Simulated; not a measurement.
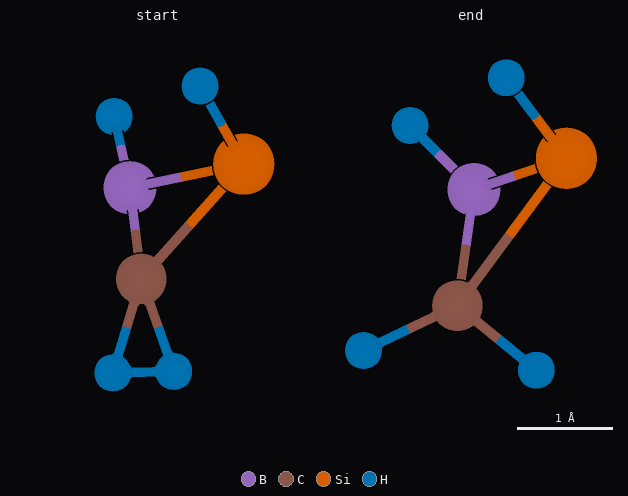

The structure of CH4BSi (multiplicity 2) before (left) and after (right) a relaxation, at one scale.

Style: ball-and-stick. Shown from a free direction.

These are results of UKS PBE-D4/def2-SVP, not measurements. Settings: force threshold 0.03 eV/Å; at most 250 steps.

### Describe what moved and what it gained.

The energy falls by 114.5 kcal/mol in 15 accepted moves (17 points after the start). The largest force component goes from 11 to 0.005 eV/Å. The line search rejected the trial steps at points 13, 16 of the run, counted from 0. An H atom moves most after the best rigid fit: 0.73 Å. Largest moves by element: H 0.73 Å, B 0.33 Å, C 0.29 Å, Si 0.12 Å. Some distances before and after: H–H 0.646 → 1.835 Å, C–Si 1.817 → 2.096 Å, B–Si 2.179 → 1.950 Å, B–C 1.379 → 1.493 Å. Bonds break, among them: H–H (0.65 → 1.84 Å). Bond angles that change, for instance: H–C–H 35.1° → 111.8°, C–B–H 174.6° → 137.6°, B–C–H 145.3° → 122.4°. The run took 27 s on 2 threads of Intel Xeon Platinum 8488C (shared host).
